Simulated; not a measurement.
# CsKAu2Br6: a short molecular-dynamics run

Aim: set CsKAu2Br6 (a defect cell, 10 atoms, not relaxed) in motion for 60 steps of 1 fs at constant energy, with velocities drawn for 300 K, and see how temperature, energy and positions respond.

All numbers below are computed with an electronic-structure code (DFT PBE, plane waves, PAW, scalar-relativistic, no spin polarisation).

### 1 Starting point

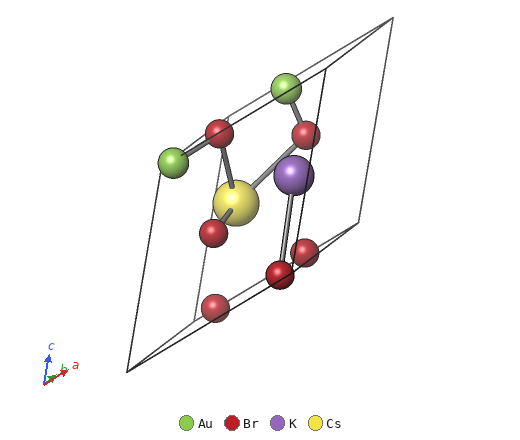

The starting structure, seen slightly off an axis (gold green, bromine red, potassium purple, caesium yellow). Each atom of the cell is drawn once.

Coordinates:

```
CELL_PARAMETERS angstrom
0.01459 7.60260 0.02706
7.59838 0.01459 -0.07015
3.85760 3.78888 -5.60330
ATOMIC_POSITIONS crystal
Au 0.04081 0.01787 0.96153
Au 0.53994 0.47224 0.97086
Br 0.23407 0.23346 0.95774
Br 0.19739 0.75795 0.99440
Br 0.74846 0.73408 0.00483
Br 0.81471 0.20921 0.99521
Br 0.63248 0.70820 0.64092
Br 0.27788 0.30943 0.43233
K 0.78472 0.23547 0.48844
Cs 0.22826 0.73001 0.49927
```

### 2 The run

input.yaml

```yaml
crystal:
  lattice:
    - [0.01459, 7.602599, 0.027056]
    - [7.598376, 0.01459, -0.070146]
    - [3.857597, 3.78888, -5.603296]
  atoms:
    - { symbol: Au, position: [0.040811, 0.017868, 0.961529] }
    - { symbol: Au, position: [0.539943, 0.472244, 0.970859] }
    - { symbol: Br, position: [0.234071, 0.233458, 0.957738] }
    - { symbol: Br, position: [0.197386, 0.757946, 0.994395] }
    - { symbol: Br, position: [0.74846, 0.734078, 0.004831] }
    - { symbol: Br, position: [0.814708, 0.209205, 0.995207] }
    - { symbol: Br, position: [0.632475, 0.708201, 0.640916] }
    - { symbol: Br, position: [0.27788, 0.309428, 0.432327] }
    - { symbol: K, position: [0.78472, 0.235467, 0.488441] }
    - { symbol: Cs, position: [0.228263, 0.730014, 0.499269] }
kpoints:
  mp_grid: { grid: [3, 3, 3] }
magnetization:
  spin_polarized: false
scf:
  occupations: { method: gaussian, width: 0.1 }
hamiltonian:
  pseudopotentials: { kind: paw }
  xc: pbe
basis:
  ecutwfc: 420
md:
  timestep: 1.0
  n_steps: 60
  ensemble: nve
  temperature: 300.0
  initial_velocities: maxwell_boltzmann
  seed: 129640
```

Command:

```sh
$ dft run input.yaml --threads 2 --pin off --max-ram 2560MiB --backend cpu --events-out ev --progress --plain --runs-dir out
```

Log, cut to the lines that bear on the results:

```text
Warning: md: disabling space-group detection — thermal motion breaks the input geometry's symmetry, so no spatial operation reduces the k-mesh or symmetrises the density; time reversal is kept, so that k and −k are solved as one point where they differ and the mesh holds both, and exact [...]
Warning: RAYON_NUM_THREADS=2 ignored (pool sized by the plan → 2); use --threads N
[...]
Pseudopotentials: kind: paw
Pseudopotential: Au, paw, valence charge 19, recommended cutoff 420 eV (normal), Au.paw
Pseudopotential: Br, paw, valence charge 7, recommended cutoff 420 eV (normal), Br.paw
Pseudopotential: K, paw, valence charge 9, recommended cutoff 420 eV (normal), K.paw
Pseudopotential: Cs, paw, valence charge 9, recommended cutoff 420 eV (normal), Cs.paw
Functional definition: PBE
[...]
Crystal: 10 atoms, lattice volume = 322.411 Å³
Basis set: ecut = 420 eV, 6289 PW (Γ), exchange–correlation on 108×108×108 points (8 copies of the dense FFT grid, shifted against one another)
Bands: 59, of which v1, the nominal top of the filled ones, is band 49 counted from 1 (48 counted from 0)
Symmetry: 1 space group operations
k-points: 14 of 27 (time reversal used)
[...]
SCF iter   1: F=—  HF=-50209.898568 eV  |F-HF|=—  |Δ(HF+E_count)|=         —  Δρ=2.00e-3  dr2=1.12e-2  ethr=1.77e-3  ⟨swp⟩=9.3  Hψ=4155  notcnv=0  defer=31
[...]
md step     0: t =     0.00 fs  T =   300.0 K  F+E_penalty+E_count = -50209.90321388 eV  E_kin = 0.349002 eV  conserved = -50209.55421188 eV  (9 SCF iters)
[...]
md step     1: t =     1.00 fs  T =   313.8 K  F+E_penalty+E_count = -50209.91926163 eV  E_kin = 0.365055 eV  conserved = -50209.55420711 eV  (7 SCF iters)
[...]
md step     2: t =     2.00 fs  T =   363.8 K  F+E_penalty+E_count = -50209.97752215 eV  E_kin = 0.423220 eV  conserved = -50209.55430195 eV  (7 SCF iters)
```

### 3 More of the same log

Output, continued, cut to the lines that bear on the results:

```text
[... from here on, the SCF cycles and remarks between the steps are left out ...]
md step     3: t =     3.00 fs  T =   448.7 K  F+E_penalty+E_count = -50210.07648375 eV  E_kin = 0.521994 eV  conserved = -50209.55448945 eV  (7 SCF iters)
[...]
md step    17: t =    17.00 fs  T =  3037.5 K  F+E_penalty+E_count = -50213.09115685 eV  E_kin = 3.533607 eV  conserved = -50209.55754952 eV  (3 SCF iters)
[...]
md step    31: t =    31.00 fs  T =  3886.1 K  F+E_penalty+E_count = -50214.07742144 eV  E_kin = 4.520832 eV  conserved = -50209.55658968 eV  (2 SCF iters)
[...]
md step    45: t =    45.00 fs  T =  3359.8 K  F+E_penalty+E_count = -50213.46477574 eV  E_kin = 3.908617 eV  conserved = -50209.55615893 eV  (3 SCF iters)
[...]
md step    59: t =    59.00 fs  T =  2522.0 K  F+E_penalty+E_count = -50212.48984172 eV  E_kin = 2.933991 eV  conserved = -50209.55585065 eV  (3 SCF iters)
[...]
md step    60: t =    60.00 fs  T =  2472.4 K  F+E_penalty+E_count = -50212.43201889 eV  E_kin = 2.876187 eV  conserved = -50209.55583171 eV  (7 SCF iters)
SCF converged after 7 iterations
Free energy (F): -50212.432019 eV
[...]
E sigma→0 (E₀):  -50212.426336 eV
Entropy (-TS):   -0.011365 eV (-1.137 meV/atom)
Fermi energy:    4.756732 eV
[...]
--- Forces (eV/Å), atoms counted from 1 ---
  atom   1  Au     2.42693115     2.68169027    -0.03956319
  atom   2  Au     1.77380179    -0.96472517     2.40180217
  atom   3  Br    -1.32448125    -1.27204831     0.30269336
  atom   4  Br     0.07353916     0.04305483    -0.06479995
  atom   5  Br    -2.08739563    -2.25320876    -0.13178659
  atom   6  Br    -1.00969115     1.17220891     0.67150017
  atom   7  Br    -0.53032046     0.61729117    -0.59200396
  atom   8  Br     0.40864773    -0.14232535    -2.72850992
[...]
--- MD trajectory: 60 steps, t = 0.0 → 60.0 fs ---
  final state: T = 2472.4 K   F+E_penalty+E_count = -50212.43201889 eV   E_kin = 2.876187 eV
  conserved energy: peak-to-peak 3.355e-3 eV (3.355e-4 eV/atom) over 60.0 fs
```

Run time: 6.2 min. Hardware: 2 threads of Arm Neoverse V2, shared host; peak memory 0.8 GiB.

### 4 Frames and traces

The trajectory, every 3 steps (energies from step 0); msd is the mean square displacement from the start, the centre of mass held:

```
time (fs)  T (K)  potential energy change (meV/atom)  total energy change (meV/atom)  msd Br (Å²)  msd Au (Å²)  msd Cs (Å²)  msd K (Å²)
      0.0    300                                 0.0                            0.00        0.000        0.000        0.000       0.000
      3.0    449                               -17.3                           -0.03        0.000        0.000        0.000       0.000
      6.0    882                               -67.8                           -0.12        0.000        0.000        0.001       0.001
      9.0   1487                              -138.4                           -0.23        0.002        0.000        0.001       0.001
     12.0   2131                              -213.3                           -0.30        0.004        0.001        0.002       0.002
     15.0   2713                              -281.0                           -0.33        0.008        0.003        0.004       0.003
     18.0   3179                              -335.2                           -0.33        0.014        0.005        0.005       0.005
     21.0   3516                              -374.4                           -0.31        0.023        0.008        0.007       0.006
     24.0   3734                              -399.8                           -0.29        0.034        0.012        0.009       0.008
     27.0   3852                              -413.5                           -0.26        0.048        0.017        0.012       0.010
     30.0   3889                              -417.7                           -0.24        0.064        0.023        0.015       0.013
     33.0   3862                              -414.6                           -0.23        0.083        0.030        0.018       0.015
     36.0   3785                              -405.6                           -0.22        0.104        0.037        0.021       0.018
     39.0   3670                              -392.3                           -0.21        0.127        0.046        0.025       0.021
     42.0   3526                              -375.5                           -0.20        0.152        0.054        0.029       0.024
     45.0   3360                              -356.2                           -0.19        0.179        0.064        0.033       0.027
     48.0   3179                              -335.1                           -0.19        0.207        0.073        0.038       0.031
     51.0   2991                              -313.3                           -0.18        0.236        0.083        0.043       0.034
     54.0   2805                              -291.6                           -0.17        0.267        0.093        0.048       0.038
     57.0   2629                              -271.1                           -0.17        0.298        0.102        0.053       0.041
     60.0   2472                              -252.9                           -0.16        0.330        0.112        0.059       0.045
```

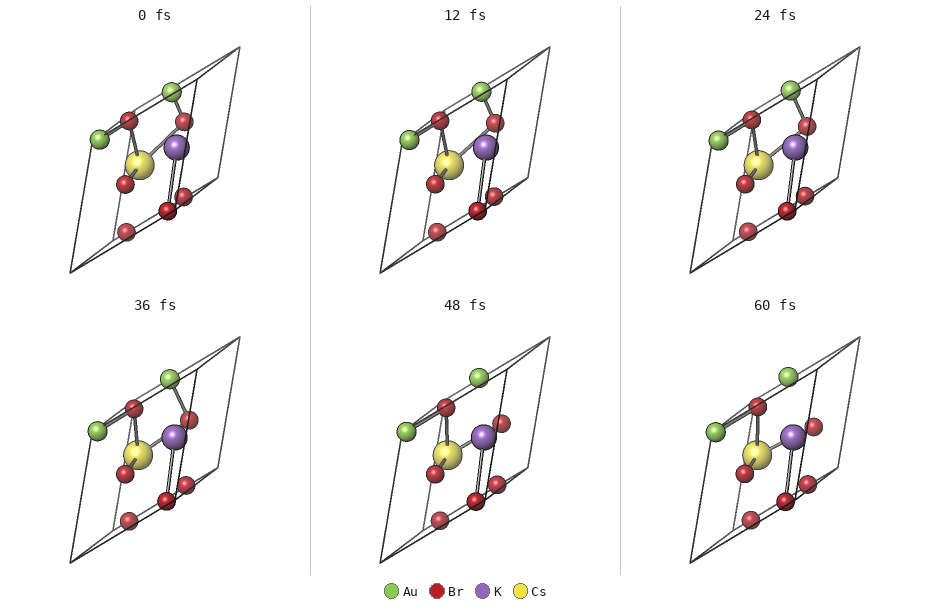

The system at six times, viewed slightly off an axis. Each atom of the cell is drawn once. Atoms are followed across the cell's faces. Sticks are the contacts of the first frame, kept unless stretched by 40 %.

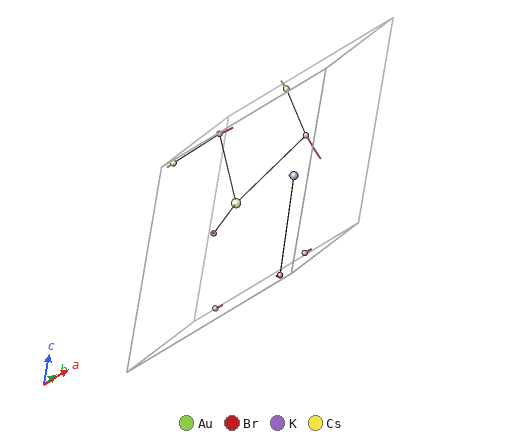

The track of every atom over the whole run, drawn from its starting place (pale balls).

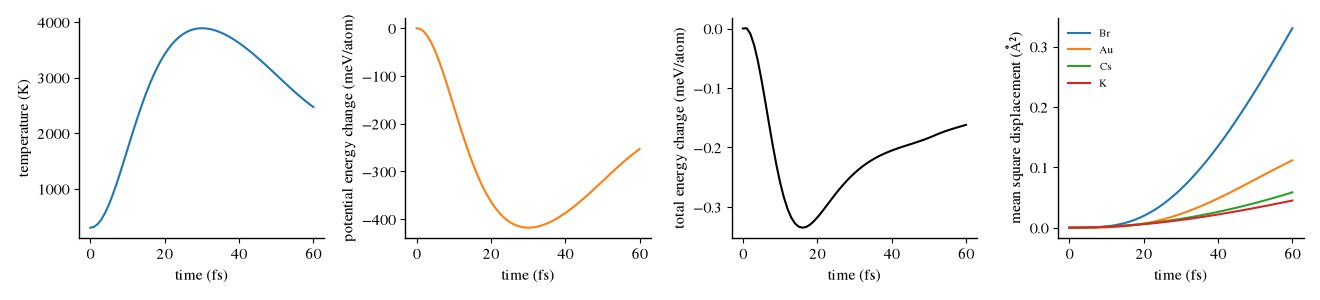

Traces against time; each panel has its own scale.

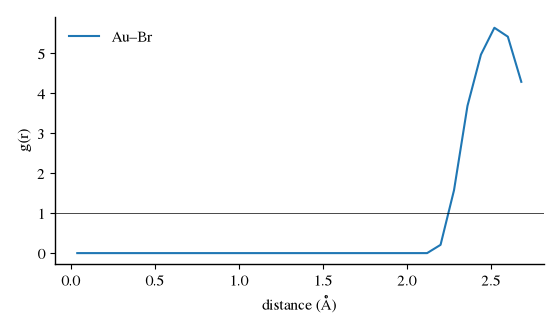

Pair distribution functions over the second half of the run, in bins of 0.08 Å, lightly smoothed, out to 2.8 Å.

### 5 Positions and forces

Extended XYZ, with forces in eV/Å:

```xyz
10
Lattice="0.015 7.603 0.027 7.598 0.015 -0.070 3.858 3.789 -5.603" Properties=species:S:1:pos:R:3:forces:R:3 pbc="T T T" time_fs=8.0 T=1275 dE=-1.1362
Au    3.834    3.943   -5.382   -4.232   -3.658   -0.622
Au    7.333    7.792   -5.472   -2.116    1.866   -9.832
Br    5.471    5.436   -5.365    3.262    3.912   -0.146
Br    9.580    5.315   -5.611   -1.604    1.680   -0.318
Br    5.617    5.742   -0.059    1.094    0.886    0.133
Br    5.471    9.952   -5.569    2.015   -2.397   -0.347
Br    7.885    7.245   -3.584    2.104   -2.285   10.234
Br    4.017    3.762   -2.449   -0.837    0.018    0.726
K     3.663    7.806   -2.749    0.048   -0.021    0.015
Cs    7.491    3.612   -2.854    0.266    0.000    0.159
10
Lattice="0.015 7.603 0.027 7.598 0.015 -0.070 3.858 3.789 -5.603" Properties=species:S:1:pos:R:3:forces:R:3 pbc="T T T" time_fs=15.0 T=2713 dE=-2.8100
Au    3.813    3.925   -5.378   -2.920   -2.629   -0.672
Au    7.320    7.798   -5.510   -0.552    0.436   -4.722
Br    5.490    5.482   -5.355    2.021    2.648   -0.149
Br    9.553    5.356   -5.605   -0.978    1.151   -0.296
Br    5.632    5.768   -0.059    0.913    0.711    0.135
Br    5.511    9.923   -5.572    1.301   -1.604   -0.251
Br    7.917    7.228   -3.484    0.687   -0.736    5.065
Br    4.007    3.768   -2.456   -0.773    0.035    0.707
K     3.644    7.793   -2.763    0.061   -0.024    0.016
Cs    7.505    3.589   -2.864    0.240    0.011    0.166
10
Lattice="0.015 7.603 0.027 7.598 0.015 -0.070 3.858 3.789 -5.603" Properties=species:S:1:pos:R:3:forces:R:3 pbc="T T T" time_fs=22.0 T=3601 dE=-3.8434
Au    3.785    3.901   -5.376   -1.607   -1.518   -0.668
Au    7.305    7.805   -5.559    0.480   -0.420   -1.322
Br    5.522    5.543   -5.347    0.833    1.372   -0.147
Br    9.521    5.405   -5.601   -0.415    0.638   -0.267
Br    5.652    5.798   -0.058    0.692    0.494    0.126
Br    5.558    9.884   -5.576    0.583   -0.822   -0.132
Br    7.954    7.207   -3.353   -0.196    0.218    1.685
Br    3.991    3.775   -2.458   -0.657    0.043    0.537
K     3.626    7.780   -2.777    0.077   -0.029    0.018
Cs    7.519    3.566   -2.873    0.211    0.024    0.172
10
Lattice="0.015 7.603 0.027 7.598 0.015 -0.070 3.858 3.789 -5.603" Properties=species:S:1:pos:R:3:forces:R:3 pbc="T T T" time_fs=30.0 T=3889 dE=-4.1774
Au    3.749    3.868   -5.376   -0.470   -0.436   -0.609
Au    7.290    7.812   -5.619    0.984   -0.780    0.505
Br    5.564    5.624   -5.338   -0.118    0.275   -0.122
Br    9.482    5.465   -5.598    0.045    0.179   -0.222
Br    5.680    5.836   -0.056    0.387    0.188    0.098
Br    5.617    9.834   -5.582   -0.099   -0.089    0.015
Br    7.995    7.184   -3.191   -0.547    0.623    0.019
Br    3.970    3.782   -2.457   -0.456    0.028    0.121
K     3.607    7.765   -2.792    0.101   -0.034    0.016
Cs    7.537    3.541   -2.882    0.174    0.046    0.179
10
Lattice="0.015 7.603 0.027 7.598 0.015 -0.070 3.858 3.789 -5.603" Properties=species:S:1:pos:R:3:forces:R:3 pbc="T T T" time_fs=38.0 T=3712 dE=-3.9715
Au    3.711    3.834   -5.377    0.360    0.464   -0.504
Au    7.278    7.817   -5.678    1.180   -0.873    1.336
Br    5.605    5.706   -5.330   -0.681   -0.430   -0.059
Br    9.442    5.526   -5.597    0.277   -0.088   -0.169
Br    5.711    5.875   -0.054   -0.037   -0.239    0.054
Br    5.674    9.784   -5.587   -0.585    0.450    0.172
Br    8.031    7.166   -3.028   -0.578    0.689   -0.508
Br    3.944    3.790   -2.455   -0.202   -0.010   -0.519
K     3.589    7.750   -2.808    0.131   -0.036    0.011
Cs    7.555    3.515   -2.891    0.135    0.073    0.187
10
Lattice="0.015 7.603 0.027 7.598 0.015 -0.070 3.858 3.789 -5.603" Properties=species:S:1:pos:R:3:forces:R:3 pbc="T T T" time_fs=45.0 T=3360 dE=-3.5616
Au    3.678    3.806   -5.380    1.007    1.200   -0.380
Au    7.270    7.819   -5.726    1.321   -0.907    1.794
Br    5.637    5.776   -5.324   -0.983   -0.828    0.031
Br    9.409    5.580   -5.597    0.316   -0.162   -0.126
Br    5.738    5.908   -0.051   -0.568   -0.765    0.001
Br    5.721    9.742   -5.591   -0.859    0.795    0.319
Br    8.060    7.154   -2.889   -0.535    0.659   -0.624
Br    3.921    3.797   -2.456    0.037   -0.053   -1.213
K     3.575    7.735   -2.821    0.163   -0.036    0.003
Cs    7.572    3.493   -2.898    0.100    0.097    0.194
10
Lattice="0.015 7.603 0.027 7.598 0.015 -0.070 3.858 3.789 -5.603" Properties=species:S:1:pos:R:3:forces:R:3 pbc="T T T" time_fs=52.0 T=2929 dE=-3.0597
Au    3.648    3.780   -5.383    1.679    1.931   -0.227
Au    7.266    7.819   -5.770    1.506   -0.936    2.146
Br    5.664    5.841   -5.317   -1.185   -1.094    0.152
Br    9.378    5.632   -5.598    0.237   -0.107   -0.093
Br    5.762    5.936   -0.049   -1.253   -1.440   -0.060
Br    5.763    9.705   -5.593   -1.001    1.035    0.476
Br    8.085    7.146   -2.753   -0.500    0.622   -0.625
Br    3.897    3.803   -2.465    0.253   -0.099   -1.958
K     3.563    7.721   -2.834    0.199   -0.033   -0.010
Cs    7.589    3.471   -2.904    0.067    0.121    0.201
10
Lattice="0.015 7.603 0.027 7.598 0.015 -0.070 3.858 3.789 -5.603" Properties=species:S:1:pos:R:3:forces:R:3 pbc="T T T" time_fs=60.0 T=2472 dE=-2.5288
Au    3.619    3.757   -5.388    2.427    2.682   -0.040
Au    7.265    7.816   -5.814    1.774   -0.965    2.402
Br    5.685    5.907   -5.308   -1.324   -1.272    0.303
Br    9.344    5.691   -5.600    0.074    0.043   -0.065
Br    5.779    5.957   -0.046   -2.087   -2.253   -0.132
Br    5.803    9.670   -5.591   -1.010    1.172    0.671
Br    8.111    7.142   -2.602   -0.530    0.617   -0.592
Br    3.873    3.810   -2.490    0.409   -0.142   -2.729
K     3.552    7.703   -2.850    0.239   -0.027   -0.028
Cs    7.609    3.447   -2.911    0.029    0.145    0.208
```

### 6 Summary of results

| quantity | value |
| --- | --- |
| length | 60 steps of 1 fs |
| temperature, first and last step | 300 and 2472 K |
| temperature, second half | mean 3296 K, from 2472 to 3889 K |
| potential energy, second half | -349 meV/atom from the start |
| largest change of the total energy | 0.33 meV/atom |
| mean square displacement, second half | Br 0.185, Au 0.065, Cs 0.034, K 0.028 Å² |

In words: The temperature starts at 300 K and averages 3296 K in the second half, where it still falls, from 3889 to 2472 K; the start was no minimum (force components up to 13.4 eV/Å), and the potential energy that it sheds (349 meV/atom) turns into motion. The total energy strays from its start by at most 0.33 meV/atom, 0.1 % of the mean kinetic energy, which is good for a step of 1 fs. The farthest move is 1.06 Å against a mean nearest distance of 2.3 Å: a large displacement, and the run is too short to tell whether atoms leave their places. A run of 60 fs with 10 atoms shows the motion but fixes no equilibrium value.
